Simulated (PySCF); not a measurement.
```xyz
10

N     0.0567    0.1326   -0.0542
H     0.4692    0.6736    0.7016
H    -0.7458   -0.3810    0.3013
H     0.7554   -0.5322   -0.4273
F     1.0046    0.2466   -3.3936
H     0.3435    0.8297   -2.8630
F     1.7783   -1.2614   -1.6749
H     1.5392   -0.7108   -2.4409
F    -0.4329    1.4364   -2.0239
H    -0.2392    0.8229   -0.9802
```

Geometry: PBE0-D3(BJ)/def2-SVPD.

All numbers below come from wB97M-D3(BJ)/def2-TZVPD, SCF density, gas phase (PySCF).

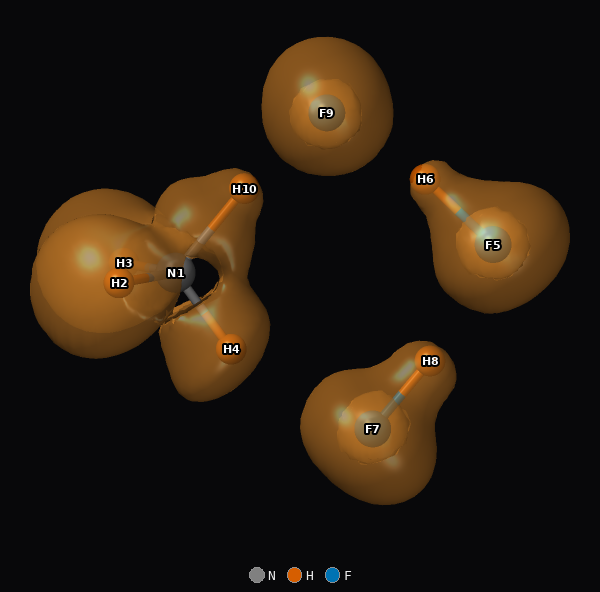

NH₄···HF···HF···F. Isosurface of the electron localisation function at 0.75 (orange), seen across its widest extent. Core shells and regions of very low density are left out.

> Identify the bonds, lone pairs and shells in this picture.

The surface consists of one region wrapped around F (its valence shell), two joined regions spread over several atoms (F, H), in which their bonds and any lone pairs are merged and one joined region spread over several atoms (H, N), in which their bonds and any lone pairs are merged. Along the contacts the grid gives the following. F9···H10 (1.23 Å): the ELF climbs to about 0.85 towards the hydrogen, whose own shell it is. F–H (0.97 Å): the ELF climbs to about 0.95 towards the hydrogen: an ordinary covalent bond to hydrogen.

Time and hardware: the PySCF run behind this (10 atoms in its input) took 74 s of wall time on one thread of Arm Neoverse V1, with a peak memory of 0.62 GiB. The host was shared with other jobs.
